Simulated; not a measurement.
**MgAu4: one candidate of a structure search**

Aim: relax a trial structure of MgAu4 and see where it ends.

Computed with an electronic-structure code (DFT PBE, scalar-relativistic, plane waves, PAW, unless a step's input says otherwise).

## Step 1: The starting structure

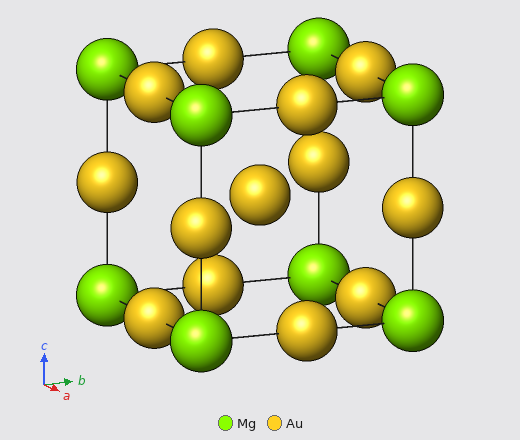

The starting structure, seen slightly off an axis (magnesium green, gold amber). Atoms on the faces are drawn again on the opposite ones.

Structure file:

```cif
data_structure
_symmetry_space_group_name_H-M 'P 1'
_symmetry_Int_Tables_number 1
_cell_length_a 5.7065
_cell_length_b 5.7065
_cell_length_c 5.7065
_cell_angle_alpha 90.000
_cell_angle_beta 90.000
_cell_angle_gamma 90.000
_cell_volume 185.83
loop_
_atom_site_label
_atom_site_type_symbol
_atom_site_fract_x
_atom_site_fract_y
_atom_site_fract_z
_atom_site_occupancy
Mg1 Mg 0.00000 0.00000 0.00000 1
Au1 Au 0.50000 0.00000 0.00000 1
Au2 Au 0.00000 0.50000 0.00000 1
Au3 Au 0.00000 0.00000 0.50000 1
Au4 Au 0.50000 0.50000 0.50000 1
```

Recipe of the guess: random cell by space group and Wyckoff sites (Pm-3m, No. 221). Lengths come from tabulated atomic sizes and are only a guess.

## Step 2: The guess as it stands, on a coarse mesh

Contents of input.yaml:

```yaml
crystal:
  lattice:
    - [5.70652382, 0.0, 0.0]
    - [0.0, 5.70652382, 0.0]
    - [0.0, 0.0, 5.70652382]
  atoms:
    - { symbol: Mg, position: [0.0, 0.0, 0.0] }
    - { symbol: Au, position: [0.5, 0.0, 0.0] }
    - { symbol: Au, position: [0.0, 0.5, 0.0] }
    - { symbol: Au, position: [0.0, 0.0, 0.5] }
    - { symbol: Au, position: [0.5, 0.5, 0.5] }
basis:
  ecutwfc: 420
kpoints:
  mp_grid: { grid: [4, 4, 4] }
hamiltonian:
  xc: pbe
scf:
  occupations: { method: gaussian, width: 0.1 }
  lower_state_search: "off"
output:
  forces: true
  stress: true
  eigenvalues: true
```

Run with:

```
$ dft run input.yaml --threads 1 --pin off --max-ram 2048MiB --backend cpu --events-out ev --progress --plain --runs-dir out
```

The program printed, cut to the lines that bear on the results:

```text
[...]
SCF converged after 7 iterations
Free energy (F): -54515.936160 eV
[...]
E sigma→0 (E₀):  -54515.925627 eV
Entropy (-TS):   -0.021066 eV (-4.213 meV/atom)
Fermi energy:    4.730653 eV
[...]
--- Forces (eV/Å), atoms counted from 1 ---
  atom   1  Mg    -0.00000000    -0.00000000    -0.00000000
  atom   2  Au     0.00000000    -0.00000000     0.00000000
  atom   3  Au     0.00000000     0.00000000     0.00000000
  atom   4  Au     0.00000000     0.00000000     0.00000000
  atom   5  Au     0.00000000     0.00000000     0.00000000
[...]
--- Stress (GPa, compression-positive) ---
       -6.036741      -0.000000       0.000000
        0.000000      -6.036741       0.000000
        0.000000       0.000000      -6.036741
  P = ⅓ Tr σ = -6.0367 GPa (-60.367 kbar)
--- Band table (eV; the first three rows and the last of 10) ---
[...]
```

It took 2.2 s on 1 thread of Intel Xeon 6975P-C (Granite Rapids), shared host; peak memory 0.45 GiB.

The probe gives pressure -6.0 GPa, largest force 0.00 eV/Å, gap on this mesh none (metal). A guess like this is first relaxed loosely on the coarse mesh.

(Continued in part 2 of 3.)
